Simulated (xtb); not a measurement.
## Energy and gradient calculation, with input and output: GeBrClF₂

GeBrClF₂, SMILES [F][Ge]([F])([Cl])[Br], computed with GFN1-xTB (xtb 6.7.1).

The geometry comes from this level: PBE0-D4/def2-TZVP.

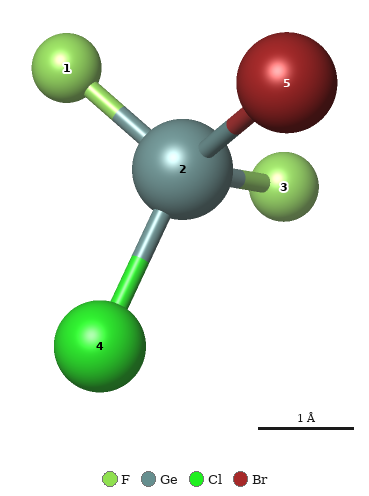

Figure 1. The structure (ball-and-stick view, seen at a tilt; atoms are numbered from 1 in the order of the input). Sticks mark near contacts. Bond lengths as drawn: Br–Ge 2.25 Å, Cl–Ge 2.10 Å and F–Ge 1.71 Å.

**The input (mol.coord)**
```
$coord
      2.323040325002     -2.179988057368      0.956390391673  f
      0.016251644672     -0.100344457218      0.085226648221  ge
     -1.706422690537      0.469596941970      2.752575073130  f
     -2.327953612926     -1.843616807185     -2.601585955772  cl
      1.789381667408      3.515268537029     -1.270840818811  br
$end
```

Run on 1 thread of Arm Neoverse N1, 98 GiB of memory available, shared host.

Launch command:
```bash
xtb mol.coord --json --gfn 1 --grad --parallel 1 > out.txt 2> xtb.err
```

**What the program printed**
```
* xtb version 6.7.1
   ID    Z sym.   atoms
    1    9 f      1, 3
    2   32 ge     2
    3   17 cl     4
    4   35 br     5

           -------------------------------------------------
          |                Calculation Setup                |
           -------------------------------------------------

          program call               : xtb mol.coord --json --gfn 1 --grad --parallel 1
          coordinate file            : mol.coord
          omp threads                :                     1

           -------------------------------------------------
          |                 G F N 1 - x T B                 |
           -------------------------------------------------

      * Hamiltonian:
        H0-scaling (s, p, d)           1.850000    2.250000    2.000000
        zeta-weighting                 0.000000
      * Dispersion:
        s8                             2.400000
        a1                             0.630000
        a2                             5.000000
        s9                             0.000000
      * Repulsion:
        kExp                           1.500000
        rExp                           1.000000
      * Coulomb:
        alpha                          2.000000
        third order                    atomic
        anisotropic                    false
      * Halogen bond correction:
        rad-scale                      1.300000
        damping                        0.440000

          ...................................................
          :                      SETUP                      :
          :.................................................:
          :  # basis functions                  38          :
          :  # atomic orbitals                  35          :
          :  # shells                           13          :
          :  # electrons                        32          :
          :  # halogen bonds                     0          :
          :  max. iterations                   250          :
          :  Hamiltonian                  GFN1-xTB          :
          :  restarted?                      false          :
          :  GBSA solvation                  false          :
          :  PC potential                    false          :
          :  electronic temp.          300.0000000     K    :
          :  accuracy                    1.0000000          :
          :  -> integral cutoff          0.2500000E+02      :
          :  -> integral neglect         0.1000000E-07      :
          :  -> SCF convergence          0.1000000E-05 Eh   :
          :  -> wf. convergence          0.2000000E-04 e    :
          :  Broyden damping             0.4000000          :
          :  net charge                          0          :
          :  unpaired electrons                  0          :
          ...................................................

 iter      E             dE          RMSdq      gap      omega  full diag
   1    -20.1147340 -0.201147E+02  0.681E+00    4.95       0.0  T
   2    -19.7628865  0.351848E+00  0.583E+00    6.04       1.0  T
   3    -20.0448405 -0.281954E+00  0.430E+00    5.16       1.0  T
   4    -20.2506403 -0.205800E+00  0.875E-01    5.83       1.0  T
   5    -20.2633995 -0.127592E-01  0.132E-01    5.68       1.0  T
   6    -20.2635172 -0.117654E-03  0.575E-02    5.69       1.0  T
   7    -20.2635183 -0.109942E-05  0.354E-02    5.69       1.3  T
   8    -20.2635243 -0.608894E-05  0.256E-02    5.69       1.7  T
   9    -20.2635361 -0.117363E-04  0.342E-04    5.69     130.9  T
  10    -20.2635361  0.563169E-09  0.201E-04    5.69     222.7  T
  11    -20.2635361 -0.391221E-09  0.127E-04    5.69     351.0  T
  12    -20.2635361 -0.237346E-09  0.141E-06    5.69   31667.2  T

   *** convergence criteria satisfied after 12 iterations ***

         #    Occupation            Energy/Eh            Energy/eV
      -------------------------------------------------------------
         1        2.0000           -0.9293414             -25.2887
       ...           ...                  ...                  ...
        10        2.0000           -0.5142849             -13.9944
        11        2.0000           -0.5069045             -13.7936
        12        2.0000           -0.4947417             -13.4626
        13        2.0000           -0.4919968             -13.3879
        14        2.0000           -0.4903527             -13.3432
        15        2.0000           -0.4885705             -13.2947
        16        2.0000           -0.4815572             -13.1038 (HOMO)
        17                         -0.2724657              -7.4142 (LUMO)
        18                         -0.1815747              -4.9409
        19                         -0.1774100              -4.8276
        20                         -0.1536186              -4.1802
        21                         -0.1499372              -4.0800
       ...                                ...                  ...
        35                          0.2579689               7.0197
      -------------------------------------------------------------
                  HL-Gap            0.2090914 Eh            5.6897 eV
             Fermi-level           -0.3770115 Eh          -10.2590 eV

 SCC (total)                   0 d,  0 h,  0 min,  0.010 sec
 SCC setup                      ...        0 min,  0.000 sec (  0.879%)
 Dispersion                     ...        0 min,  0.000 sec (  0.992%)
 classical contributions        ...        0 min,  0.000 sec (  0.053%)
 integral evaluation            ...        0 min,  0.002 sec ( 21.655%)
 iterations                     ...        0 min,  0.004 sec ( 41.177%)
 molecular gradient             ...        0 min,  0.003 sec ( 33.875%)
 printout                       ...        0 min,  0.000 sec (  1.213%)

         :::::::::::::::::::::::::::::::::::::::::::::::::::::
         ::                     SUMMARY                     ::
         :::::::::::::::::::::::::::::::::::::::::::::::::::::
         :: total energy             -20.236052902459 Eh    ::
         :: gradient norm              0.030149813529 Eh/a0 ::
         :: HOMO-LUMO gap              5.689666980983 eV    ::
         ::.................................................::
         :: SCC energy               -20.263536079667 Eh    ::
         :: -> electrostatic           0.053012072992 Eh    ::
         :: repulsion energy           0.029389063741 Eh    ::
         :: dispersion energy         -0.001905886533 Eh    ::
         :: halogen bond corr.         0.000000000000 Eh    ::
         :: add. restraining           0.000000000000 Eh    ::
         :: total charge               0.000000000000 e     ::
         :::::::::::::::::::::::::::::::::::::::::::::::::::::

           -------------------------------------------------
          |                Property Printout                |
           -------------------------------------------------

    * Orbital Energies and Occupations

         #    Occupation            Energy/Eh            Energy/eV
      -------------------------------------------------------------
         1        2.0000           -0.9293414             -25.2887
       ...           ...                  ...                  ...
         4        2.0000           -0.7541582             -20.5217
         5        2.0000           -0.6177693             -16.8104
         6        2.0000           -0.5380371             -14.6407
         7        2.0000           -0.5363728             -14.5954
         8        2.0000           -0.5351506             -14.5622
         9        2.0000           -0.5180958             -14.0981
        10        2.0000           -0.5142849             -13.9944
        11        2.0000           -0.5069045             -13.7936
        12        2.0000           -0.4947417             -13.4626
        13        2.0000           -0.4919968             -13.3879
        14        2.0000           -0.4903527             -13.3432
        15        2.0000           -0.4885705             -13.2947
        16        2.0000           -0.4815572             -13.1038 (HOMO)
        17                         -0.2724657              -7.4142 (LUMO)
        18                         -0.1815747              -4.9409
        19                         -0.1774100              -4.8276
        20                         -0.1536186              -4.1802
        21                         -0.1499372              -4.0800
        22                         -0.1464880              -3.9861
        23                         -0.0954875              -2.5983
        24                         -0.0867070              -2.3594
        25                         -0.0725436              -1.9740
        26                         -0.0714010              -1.9429
        27                         -0.0587870              -1.5997
       ...                                ...                  ...
        35                          0.2579689               7.0197
      -------------------------------------------------------------
                  HL-Gap            0.2090914 Eh            5.6897 eV
             Fermi-level           -0.3770115 Eh          -10.2590 eV

  Mulliken/CM5 charges         n(s)   n(p)   n(d)
     1     -0.30939 -0.31972   1.827  5.483  0.000
     2      0.66523  0.63594   1.148  1.321  0.865
     3     -0.30943 -0.31976   1.827  5.483  0.000
     4     -0.03426 -0.01925   1.933  5.112 -0.011
     5     -0.01214  0.02278   1.946  5.084 -0.017

Wiberg/Mayer (AO) data.
largest (>0.10) Wiberg bond orders for each atom

 ---------------------------------------------------------------------------
     #   Z sym  total        # sym  WBO       # sym  WBO       # sym  WBO
 ---------------------------------------------------------------------------
     1   9      1.160 --     2      0.986
     2  32      4.546 --     4      1.289     5      1.285     1      0.986
                             3      0.986
     3   9      1.160 --     2      0.986
     4  17      1.488 --     2      1.289
     5  35      1.484 --     2      1.285
 ---------------------------------------------------------------------------

Topologies differ in total number of bonds
Writing topology from bond orders to xtbtopo.mol

 dipole moment from electron density (au)
     X       Y       Z
  -0.1292   0.1415  -0.4996  total (Debye):    1.360

           -------------------------------------------------
          | TOTAL ENERGY              -20.236052902459 Eh   |
          | GRADIENT NORM               0.030149813529 Eh/α |
          | HOMO-LUMO GAP               5.689666980983 eV   |
           -------------------------------------------------

------------------------------------------------------------------------
------------------------------------------------------------------------
 total:
 *  cpu-time:     0 d,  0 h,  0 min,  0.017 sec
 * ratio c/w:     0.999 speedup
 SCF:
 *  cpu-time:     0 d,  0 h,  0 min,  0.010 sec
 * ratio c/w:     0.999 speedup
```

**Standard error**
```
normal termination of xtb
```

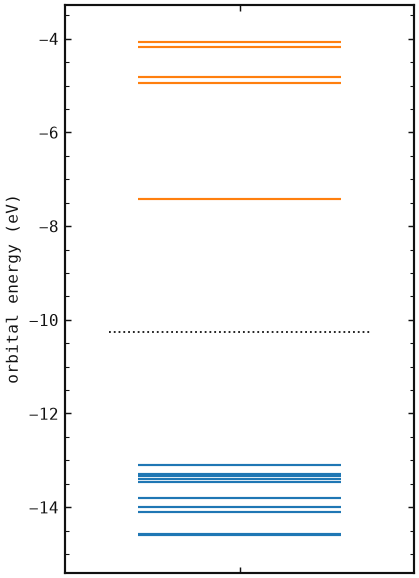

Figure 2. Orbital energies near the frontier; the dotted line parts filled from empty levels, and levels within 0.02 eV of each other stand side by side. Highest filled −13.10 eV, lowest empty −7.41 eV, 5.69 eV apart.

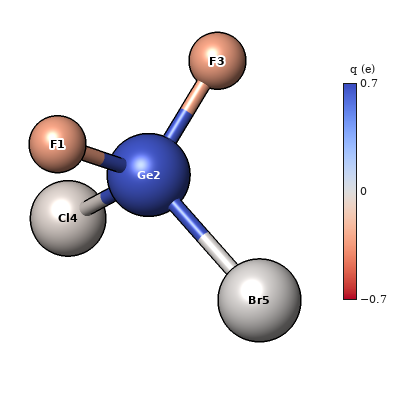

Figure 3. Mulliken charges, as the colour of each atom (ball-and-stick view, seen at a tilt; atoms are numbered from 1 in the order of the input). By element: F −0.31, Ge +0.67, Cl −0.03 and Br −0.01 e.

**Results in brief**

| quantity | value |
| --- | --- |
| outcome | converged |
| electrons treated | 32 |
| total energy | −20.236053 hartree |
| dispersion energy | −0.001906 hartree |
| basis functions | 38 |
| largest force | 1.167 eV/Å |
| HOMO | −13.10 eV |
| LUMO | −7.41 eV |
| dipole moment | 1.36 D |
| peak memory | 0.071 GiB |
